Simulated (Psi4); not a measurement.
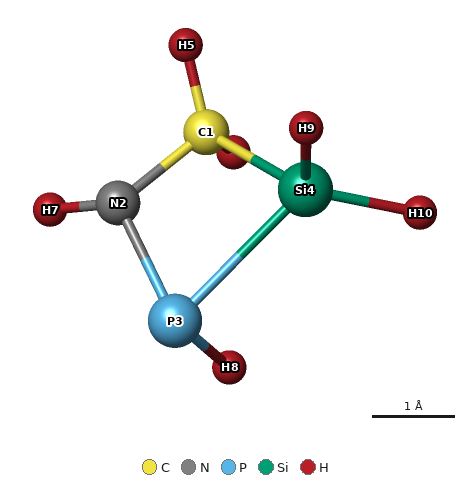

*The input geometry (ball-and-stick view, seen at a tilt; atoms are numbered from 1 in the order of the input).*

## Run report: CH6NPSi, single-point calculation

- system: CH6NPSi, SMILES C1NP[SiH2]1
- method: B3LYP/cc-pVTZ, RKS (Psi4 1.11)

The geometry comes from this level: PBE0-D4/def2-TZVP.

## Output
```
Psi4 1.11 release

   => Loading Basis Set <=

    Name: CC-PVTZ
    Role: ORBITAL
    Keyword: BASIS

         ---------------------------------------------------------
                                   SCF
                              RKS Reference
                        1 Threads,   1525 MiB Core
         ---------------------------------------------------------

  ==> Geometry <==

    Molecular point group: c1
    Full point group: C1

    Geometry (in Angstrom), charge = 0, multiplicity = 1:

       Center              X                  Y                   Z               Mass
    ------------   -----------------  -----------------  -----------------  -----------------
         C           -0.946648059054     1.011449563180    -0.521256162388    12.000000000000
         N           -0.039048059054     1.124949563180     0.624243837612    14.003074004430
         P            0.546151940946    -0.458250436820     1.034943837612    30.973761998420
         SI          -0.045448059054    -0.539550436820    -1.148356162388    27.976926534650
         H           -0.953648059054     1.905049563180    -1.151656162388     1.007825032230
         H           -1.981948059054     0.770149563180    -0.237356162388     1.007825032230
         H           -0.301248059054     1.758249563180     1.368143837612     1.007825032230
         H           -0.680848059054    -1.135850436820     1.390543837612     1.007825032230
         H            1.065351940946    -0.242150436820    -2.089056162388     1.007825032230
         H           -0.856948059054    -1.667750436820    -1.676756162388     1.007825032230

  Running in c1 symmetry.

  Rotational constants: A =      0.22311  B =      0.15615  C =      0.10148 [cm^-1]
  Rotational constants: A =   6688.62330  B =   4681.19162  C =   3042.30673 [MHz]
  Nuclear repulsion =  222.369200712179634

  Charge       = 0
  Multiplicity = 1
  Electrons    = 48
  Nalpha       = 24
  Nbeta        = 24

  ==> Algorithm <==

  SCF Algorithm Type is DF.
  DIIS enabled.
  MOM disabled.
  Fractional occupation disabled.
  Guess Type is HUCKEL.
  Energy threshold   = 1.00e-06
  Density threshold  = 1.00e-06
  Integral threshold = 1.00e-12

  ==> Primary Basis <==

  Basis Set: CC-PVTZ
    Blend: CC-PVTZ
    Number of shells: 80
    Number of basis functions: 212
    Number of Cartesian functions: 238
    Spherical Harmonics?: true
    Max angular momentum: 3

  ==> DFT Potential <==

   => LibXC <=

    Version 7.1.2

   => Composite Functional: B3LYP <=

    B3LYP Hyb-GGA Exchange-Correlation Functional

    Deriv               =              1
    GGA                 =           TRUE
    Meta                =          FALSE

    Exchange Hybrid     =           TRUE
    MP2 Hybrid          =          FALSE

   => Exchange Functionals <=

    0.0800   Slater exchange
    0.7200         Becke 88

   => Exact (HF) Exchange <=

    0.2000               HF

   => Correlation Functionals <=

    0.1900   Vosko, Wilk & Nusair (VWN5_RPA)
    0.8100   Lee, Yang & Parr

   => LibXC Density Thresholds  <==

    XC_HYB_GGA_XC_B3LYP:  1.00E-15

   => Molecular Quadrature <=

    Radial Scheme          =       TREUTLER
    Pruning Scheme         =           NONE
    Nuclear Scheme         =       TREUTLER

    Blocking Scheme        =         OCTREE
    BS radius alpha        =              1
    Pruning alpha          =              1
    Radial Points          =             75
    Spherical Points       =            302
    Total Points           =         214066
    Total Blocks           =           1662
    Max Points             =            256
    Max Functions          =            212
    Weights Tolerance      =       1.00E-15

   => Loading Basis Set <=

    Name: (CC-PVTZ AUX)
    Role: JKFIT
    Keyword: DF_BASIS_SCF

  ==> Integral Setup <==

  DFHelper Memory: AOs need 0.203 GiB; user supplied 0.203 GiB.
  SCF_SUBTYPE=INCORE selected. In-core MEM_DF algorithm will be used.
  Using in-core AOs.

  ==> MemDFJK: Density-Fitted J/K Matrices <==

    J tasked:                   Yes
    K tasked:                   Yes
    wK tasked:                   No
    Memory [MiB]:               208
    Algorithm:                 Core
    Schwarz Cutoff:           1E-12
    Mask sparsity (%):       1.4151
    Fitting Condition:        1E-10

   => Auxiliary Basis Set <=

  Basis Set: (CC-PVTZ AUX)
    Blend: CC-PVTZ-JKFIT
    Number of shells: 184
    Number of basis functions: 580
    Number of Cartesian functions: 692
    Spherical Harmonics?: true
    Max angular momentum: 4

  Cached 50.0% of DFT collocation blocks in 0.544 [GiB].

  Minimum eigenvalue in the overlap matrix is 9.7101943908E-04.
  Reciprocal condition number of the overlap matrix is 1.3153680350E-04.
    Using symmetric orthogonalization.

  ==> Pre-Iterations <==

   -------------------------------------------------------
    Irrep   Nso     Nmo     Nalpha   Nbeta   Ndocc  Nsocc
   -------------------------------------------------------
     A        212     212      24      24      24       0
   -------------------------------------------------------
    Total     212     212      24      24      24       0
   -------------------------------------------------------

  ==> Iterations <==

                           Total Energy        Delta E     RMS |[F,P]|

   @DF-RKS iter   1:  -726.26005315248426   -7.26260e+02   8.08848e-03 ADIIS/DIIS
   @DF-RKS iter   2:  -726.84759337820481   -5.87540e-01   4.76102e-03 ADIIS/DIIS
   @DF-RKS iter   3:  -727.17594481219237   -3.28351e-01   2.92498e-03 ADIIS/DIIS
   @DF-RKS iter   4:  -727.37709169769971   -2.01147e-01   6.47959e-04 ADIIS/DIIS
   @DF-RKS iter   5:  -727.38441119468075   -7.31950e-03   3.09029e-04 ADIIS/DIIS
   @DF-RKS iter   6:  -727.38624543567732   -1.83424e-03   8.97043e-05 DIIS
   @DF-RKS iter   7:  -727.38639388284230   -1.48447e-04   1.92556e-05 DIIS
   @DF-RKS iter   8:  -727.38640249669993   -8.61386e-06   2.04689e-06 DIIS
   @DF-RKS iter   9:  -727.38640259663953   -9.99396e-08   8.37180e-07 DIIS
  Energy and wave function converged.

  ==> Post-Iterations <==

   Electrons on quadrature grid:
      Ntotal   =   47.9999640429 ; deviation = -3.596e-05

    Orbital Energies [Eh]
    ---------------------

    Doubly Occupied:

       1A    -77.091290     2A    -66.138352     3A    -14.317597
       4A    -10.198092     5A     -6.552573     6A     -5.284106
       7A     -4.715753     8A     -4.713470     9A     -4.710419
      10A     -3.643096    11A     -3.641971    12A     -3.641650
      13A     -0.900595    14A     -0.668384    15A     -0.624951
      16A     -0.501429    17A     -0.488168    18A     -0.442066
      19A     -0.414645    20A     -0.351453    21A     -0.324089
      22A     -0.314276    23A     -0.258549    24A     -0.236206

    Virtual:

      25A     -0.017447    26A     -0.002603    27A      0.029430
      28A      0.049189    29A      0.060639    30A      0.067461
      31A      0.078167    32A      0.100642    33A      0.106241
      34A      0.153151    35A      0.161864    36A      0.185014
      37A      0.195006    38A      0.219603    39A      0.222561
      40A      0.233464    41A      0.265744    42A      0.283581
      43A      0.303172    44A      0.312533    45A      0.338148
      46A      0.352285    47A      0.366239    48A      0.375778
      49A      0.391249    50A      0.426988    51A      0.433853
      52A      0.438680    53A      0.444059    54A      0.454340
      55A      0.480334    56A      0.505447    57A      0.515705
      58A      0.583875    59A      0.587283    60A      0.603001
      61A      0.615125    62A      0.644948    63A      0.677706
      64A      0.696682    65A      0.714386    66A      0.740340
      67A      0.770976    68A      0.780526    69A      0.836196
      70A      0.845109    71A      0.861509    72A      0.885921
      73A      0.889515    74A      0.939118    75A      0.949578
      76A      1.000309    77A      1.001476    78A      1.013939
      79A      1.024465    80A      1.056259    81A      1.075938
      82A      1.089961    83A      1.106852    84A      1.139056
      85A      1.173608    86A      1.192079    87A      1.199525
      88A      1.221025    89A      1.244097    90A      1.252991
      91A      1.258566    92A      1.287252    93A      1.299336
      94A      1.335226    95A      1.341704    96A      1.366068
      97A      1.410520    98A      1.415188    99A      1.440806
     100A      1.460196   101A      1.479068   102A      1.488800
     103A      1.512446   104A      1.547398   105A      1.572740
     106A      1.577478   107A      1.593025   108A      1.619893
     109A      1.663282   110A      1.712090   111A      1.718896
     112A      1.778675   113A      1.812198   114A      1.839074
     115A      1.867930   116A      1.889745   117A      1.956901
     118A      2.019574   119A      2.162093   120A      2.193346
     121A      2.276917   122A      2.364773   123A      2.423619
     124A      2.484761   125A      2.491994   126A      2.531610
     127A      2.645142   128A      2.704336   129A      2.720171
     130A      2.753445   131A      2.798131   132A      2.858744
     133A      2.899105   134A      2.918836   135A      2.968735
     136A      3.008641   137A      3.020685   138A      3.047112
     139A      3.079774   140A      3.136967   141A      3.163299
     142A      3.178502   143A      3.238008   144A      3.247767
     145A      3.277405   146A      3.302225   147A      3.317571
     148A      3.329408   149A      3.362011   150A      3.367985
     151A      3.379920   152A      3.434579   153A      3.455878
     154A      3.488891   155A      3.511120   156A      3.521013
     157A      3.548312   158A      3.586562   159A      3.620825
     160A      3.635091   161A      3.638991   162A      3.667906
     163A      3.690351   164A      3.751474   165A      3.771917
     166A      3.803162   167A      3.824799   168A      3.866621
     169A      3.884616   170A      3.933759   171A      3.944630
     172A      3.966358   173A      3.985542   174A      3.999158
     175A      4.009003   176A      4.024800   177A      4.055277
     178A      4.083606   179A      4.119286   180A      4.123254
     181A      4.156773   182A      4.190609   183A      4.204249
     184A      4.236762   185A      4.287156   186A      4.334104
     187A      4.404644   188A      4.516680   189A      4.575612
     190A      4.621385   191A      4.659821   192A      4.799466
     193A      4.851860   194A      4.874518   195A      4.902730
     196A      4.943952   197A      5.000335   198A      5.083588
     199A      5.172528   200A      5.237327   201A      5.269129
     202A      5.299508   203A      5.350241   204A      5.472239
     205A      5.595588   206A      5.678363   207A      5.809174
     208A      5.888610   209A      5.927934   210A      6.329426
     211A     11.011120   212A     11.768208

    Final Occupation by Irrep:
              A
    DOCC [    24 ]
    NA   [    24 ]
    NB   [    24 ]

  @DF-RKS Final Energy:  -727.38640259663953

   => Energetics <=

    Nuclear Repulsion Energy =            222.3692007121796337
    One-Electron Energy =               -1445.3065957106159658
    Two-Electron Energy =                 542.9936274600255501
    DFT Exchange-Correlation Energy =     -47.4426350582288237
    Empirical Dispersion Energy =           0.0000000000000000
    VV10 Nonlocal Energy =                  0.0000000000000000
    Total Energy =                       -727.3864025966395275

Computation Completed

Properties will be evaluated at   0.000000,   0.000000,   0.000000 [a0]

Properties computed using the SCF density matrix

 Multipole Moments:

 ------------------------------------------------------------------------------------
     Multipole            Electronic (a.u.)      Nuclear  (a.u.)        Total (a.u.)
 ------------------------------------------------------------------------------------

 L = 1.  Multiply by 2.5417464519 to convert [e a0] to [Debye]
 Dipole X            :          3.4248803           -3.9807210           -0.5558407
 Dipole Y            :         -1.4842190            1.7075169            0.2232979
 Dipole Z            :          3.0651875           -3.2253766           -0.1601891
 Magnitude           :                                                    0.6200656

 ------------------------------------------------------------------------------------

	total time  =         19 seconds =       0.32 minutes
```

## Standard output
```
total energy -727.38640260 hartree = -19793.19217 eV
CURRENT ENERGY                                   -727.3864025966
CURRENT REFERENCE ENERGY                         -727.3864025966
DD SOLVATION ENERGY                                 0.0000000000
DFT FUNCTIONAL TOTAL ENERGY                      -727.3864025966
DFT TOTAL ENERGY                                 -727.3864025966
DFT VV10 ENERGY                                     0.0000000000
DFT XC ENERGY                                     -47.4426350582
GRID ELECTRONS ALPHA                               23.9999820214
GRID ELECTRONS BETA                                23.9999820214
GRID ELECTRONS TOTAL                               47.9999640429
NUCLEAR REPULSION ENERGY                          222.3692007122
ONE-ELECTRON ENERGY                             -1445.3065957106
PCM POLARIZATION ENERGY                             0.0000000000
PE ENERGY                                           0.0000000000
SCF ITERATION ENERGY                             -727.3864025966
SCF ITERATIONS                                      9.0000000000
SCF TOTAL ENERGY                                 -727.3864025966
TWO-ELECTRON ENERGY                               542.9936274600
XC GRID RADIAL POINTS                              75.0000000000
XC GRID SPHERICAL POINTS                          302.0000000000
XC GRID TOTAL POINTS                           214066.0000000000
```

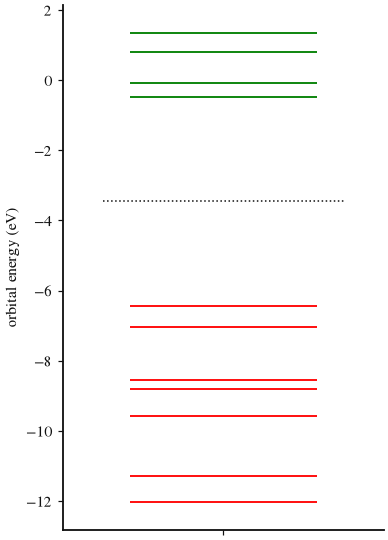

*Orbital energies near the frontier; the dotted line parts filled from empty levels, and levels within 0.02 eV of each other stand side by side.*

Highest filled −6.43 eV, lowest empty −0.47 eV, 5.96 eV apart.

This output came from the following input.

## Input (ch6npsi.py)
```python
import psi4

psi4.set_memory(1600000000)
psi4.set_num_threads(1)
psi4.set_output_file('psi4.out', False)

mol = psi4.geometry("""
0 1
C     -0.518900     0.753700    -0.280300
N      0.388700     0.867200     0.865200
P      0.973900    -0.716000     1.275900
Si     0.382300    -0.797300    -0.907400
H     -0.525900     1.647300    -0.910700
H     -1.554200     0.512400     0.003600
H      0.126500     1.500500     1.609100
H     -0.253100    -1.393600     1.631500
H      1.493100    -0.499900    -1.848100
H     -0.429200    -1.925500    -1.435800
units angstrom
symmetry c1
""")

psi4.set_options({
    'basis': 'cc-pVTZ',
    'scf_type': 'df',
    'guess': 'huckel',
})

result, w = psi4.energy("b3lyp", molecule=mol, return_wfn=True)
print(f'total energy {result:.8f} hartree = {result * 27.211386:.5f} eV')
for k, v in sorted(psi4.core.scalar_variables().items()):
    print(f'{k:45s} {v:18.10f}')
```

Launched with:
```bash
python ch6npsi.py
```

## Results in brief

```csv
quantity,value
outcome,converged
total energy,−727.386403 hartree
basis functions,212
HOMO,−6.43 eV
LUMO,−0.47 eV
dipole moment,1.58 D
hardware,"1 thread of Intel Xeon (Sapphire Rapids), 64 GiB of memory available, shared host"
wall time,21 s
peak memory,1.1 GiB
```
